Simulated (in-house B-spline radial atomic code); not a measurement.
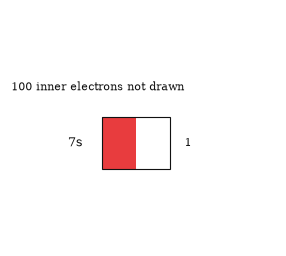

**Figure 1.** The outer shells as the input fills them: a box for each of the 2l + 1 orbitals, shaded by the share of the shell that is filled, with the electron count at the right.

Rf³⁺: RPA and GW calculation

- system: Rf³⁺, configuration [Rn] 5f14 7s1, inside a hard wall of radius 3 bohr.
- method: RPA, second-order and SOSEX correlation energies and G0W0 (contour deformation) on a scalar-relativistic (spin-free one-electron X2C) mean field, all electrons, B-spline basis (in-house B-spline radial atomic code)

### The input
```
Z = 104
electrons = 101.0
configuration = [Rn] 5f14 7s1
hamiltonian = x2c
method = hf
lmax = 9
wall_radius = 3
rms_radius = 5.953235317554127
spin_polarised = True
box_radius = 3
intervals = 61
```

Launched within a batch (the task file carries these settings):
```bash
python <driver script> task.json out
```

The program writes its results to a structured record and prints no log; tables and figures of this report are taken from that record.

### What the run reported

- outcome: refused by the program
- hardware: 1 CPU thread, shared host

### Diagnosis

The program refused the input; the driver noted: an empty level lies below or at an occupied one.

Time and hardware: the calculation behind this lasted 0.3 s of wall time on one thread (processor not recorded).
